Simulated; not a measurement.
# HfSeS (2H monolayer (Janus)): a many-body input that goes wrong, and its mend

Aim: the G0W0 gap of HfSeS (2H monolayer (Janus)). The first input has a fault.

Method: G0W0 on PBE, plane waves, PAW.

### 1. Set-up

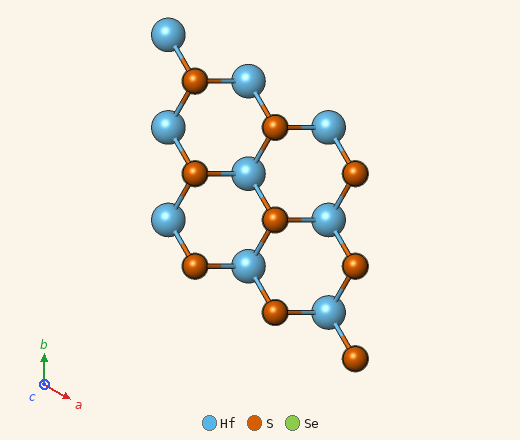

The cell as given, from above (hafnium blue, sulfur orange, selenium green). 3×3×1 cells are drawn.

The cell holds 3 atoms: 1 Hf, 1 S and 1 Se. Cell: a = 3.612 Å, b = 3.612 Å, c = 29.700 Å, α = 90.0°, β = 90.0°, γ = 120.0°. Vacuum lies along c.

Coordinates:

```cif
data_structure
_symmetry_space_group_name_H-M 'P 1'
_symmetry_Int_Tables_number 1
_cell_length_a 3.6118
_cell_length_b 3.6118
_cell_length_c 29.7000
_cell_angle_alpha 90.000
_cell_angle_beta 90.000
_cell_angle_gamma 120.000
_cell_volume 335.53
loop_
_atom_site_label
_atom_site_type_symbol
_atom_site_fract_x
_atom_site_fract_y
_atom_site_fract_z
_atom_site_occupancy
Hf1 Hf 0.33333 0.66667 0.50392 1
S2 S 0.66667 0.33333 0.55456 1
Se3 Se 0.66667 0.33333 0.44544 1
```

The structure was relaxed with PBE. The runs that relaxed it are not among those shown. Spin-orbit coupling is left out unless a step names it. The default PAW set here is soft_2. Its files were made with PBE. The Coulomb interaction is cut off across the vacuum.

### 2. First try

input.yaml reads:

```yaml
crystal:
  lattice:
    - [3.6118095784, 0.0, 0.0]
    - [-1.8059047892, 3.1279188485, 0.0]
    - [0.0, 0.0, 29.7]
  atoms:
    - { symbol: Hf, position: [0.3333333333, 0.6666666667, 0.5039189621] }
    - { symbol: S, position: [0.6666666667, 0.3333333333, 0.5545646135] }
    - { symbol: Se, position: [0.6666666667, 0.3333333333, 0.4454353865] }
  periodic: [true, true, false]
kpoints:
  mp_grid: { grid: [6, 6, 1] }
hamiltonian:
  xc: pbe
scf:
  occupations: { method: fixed }
gw:
  n_empty_bands: 354
  ecut_chi: 60
  qp_bands: [v2, c2]
  qp_kpoints: [[0.137, 0.291, 0]]
  screening: { model: contour_deformation }
```

Command:

```console
$ dft run input.yaml --threads 8 --pin off --max-ram 13824MiB --backend cpu --events-out ev --progress --plain --runs-dir out
```

Numbers of over 12 decimals in the logs are rounded to 6 here.

What it wrote:

```text
Error: invalid value for `gw.qp_kpoints`: the listed point [0.137, 0.291, 0.0] is no point of the k-mesh [6, 6, 1] (kpoints.mp_grid); the nearest is [0.166667, 0.333333, 0.0]
```

The job ended after 0.06 s (8 threads of Arm Neoverse V1, shared host; peak memory 0.099 GiB).

**Diagnosis.**

The input was rejected at the start.

The fault: point off the mesh. Quasiparticle levels are computed on points of the mesh alone.

### 3. A better input

Now the one-shot GW correction: screening in the RPA, then the self-energy of the levels asked for.

Changes to input.yaml since step 2:

```diff
@@ -16,7 +16,8 @@
   occupations: { method: fixed }
+  convergence: { dr2_threshold: 1.0e-10 }
 gw:
-  n_empty_bands: 354
-  ecut_chi: 60
+  n_empty_bands: 446
+  ecut_chi: 70.0
   qp_bands: [v2, c2]
-  qp_kpoints: [[0.137, 0.291, 0]]
+  qp_kpoints: band_edges
   screening: { model: contour_deformation }
```

What it wrote:

```text
[...]
Crystal: 3 atoms, lattice volume = 335.534 Å³
Basis set: ecut = 420 eV, 6435 PW (Γ)
Bands: 29, of which v1, the nominal top of the filled ones, is band 24 counted from 1 (23 counted from 0)
Symmetry: 6 space group operations
[...]
k-points: 7 of 36 (time reversal used)
[...]
SCF iter   1: F=—  HF=-22096.283075 eV  |F-HF|=—  |Δ(HF+E_count)|=         —  Δρ=1.83e-3  dr2=3.60e-2  ethr=1.77e-3  ⟨swp⟩=6.9  Hψ=905  notcnv=0  defer=19
[...]
SCF iter  13: F=-22096.290201 eV  HF=-22096.290201 eV  |F-HF|=9.09e-11  |Δ(HF+E_count)|=  6.55e-11  Δρ=3.45e-8  dr2=2.15e-11  ethr=1.00e-12  ⟨swp⟩=2.0  Hψ=450  notcnv=0
SCF 1 converged in 13 iterations: F = -22096.290201 eV  dr2 = 2.15e-11
[...]
NSCF: frozen V_eff on 7 k-points
G₀W₀ screening: q 1/7
[... further progress lines ...]
SCF converged after 13 iterations
Free energy (F): -22096.290201 eV
[...]
0    23     -6.5832   -17.8530     1.4164   -16.0014  0.7046    -7.0315    -7.0184  root
     0    24     -6.5832   -17.8530     1.4164   -16.0014  0.7046    -7.0315    -7.0184  root
     0    25     -3.9804    -9.8694    -4.5241   -14.9803  0.6881    -3.3710    -3.3936  root
     0    26     -2.4675   -11.7826    -4.0078   -16.4918  0.7257    -1.7100    -1.7661  root
     1    23     -6.8753   -17.6429     1.5321   -15.6467  0.6981    -7.3557    -7.3393  root
     1    24     -6.6885   -17.3434     2.0583   -14.7003  0.6990    -7.3018    -7.2733  root
     1    25     -4.5701   -10.1098    -4.3258   -15.0068  0.6889    -3.9701    -3.9988  root
     1    26     -2.6706   -10.5337    -4.0938   -15.2896  0.7172    -1.9711    -2.0084  root
[...]
6    23     -8.1812   -17.4238     2.6239   -14.2003  0.6500    -8.7591    -8.7809  root
     6    24     -7.0394   -18.1125     2.2396   -15.3321  0.6832    -7.6063    -7.5803  root
     6    25     -4.7232   -10.1859    -4.3187   -15.0613  0.6935    -4.1371    -4.1664  root
     6    26     -3.2627   -10.0416    -5.1583   -15.8828  0.7632    -2.5261    -2.5797  root
[key lines of the parts left out:]
Fermi energy:    -6.583236 eV
```

It took 2.7 min on 8 threads; peak memory 7.3 GiB; 21 min of CPU time.

The column dr2 measures how far the density is from self-consistency, as an energy; F and HF (Harris–Foulkes) agree once it is small.

This step gave:

* bands summed: 470
* plane waves in the screening matrix: 479
* q-points in the mesh: 36
* G0W0 gap on the mesh: 1.895 eV
* k of the valence top: 0, 0, 0
* k of the conduction bottom: 0, -0.5, 0
* starting gap on the mesh: 1.015 eV
* Z at the valence top: 0.7046
* Z at the conduction bottom: 0.7168
* least direct G0W0 gap on the computed points: 2.318 eV

The gap on the mesh goes from 1.02 eV to 1.90 eV, a correction of +0.88 eV. Between the two edge states, bare exchange in place of the xc potential would open the gap by 5.90 eV, and correlation takes back 5.02 eV.

### 4. What came out

* first try: refused after 0.06 s
* better run: G0W0 gap on the mesh 1.90 eV (6×6×1 mesh, 446 empty bands, screening to 70 eV)

The second run differs in: empty bands, screening cutoff (eV) and points asked. Bands and cutoff are finite, so the gap is not at the basis limit. The miss can reach some tenths of an eV and take either sign; the mesh is an error of its own. The mesh in the plane is coarse for a sheet; gap and any exciton binding can still move on denser ones. The many-body steps are scalar-relativistic: spin-orbit coupling is not in them.

[Paths, hosts, dates, memory and timing lines, banners, echoed tables and standing remarks are left out of the program output.]

[Logs are printed without paths, hosts, clocks, repeated set-up lines and the standing remarks that a program may print on its own settings, such as how far it seeks lower states.]

[Runs of the session that timed out or met a known fault of the program may be left out.]

[Cells called generated may have been cut or substituted from an entry of the Crystallography Open Database or the Materials Project.]

[Hosts, paths, dates, database ids (printed as entryN), source tags and the programs' standing remarks are cut or masked in the printed files.]
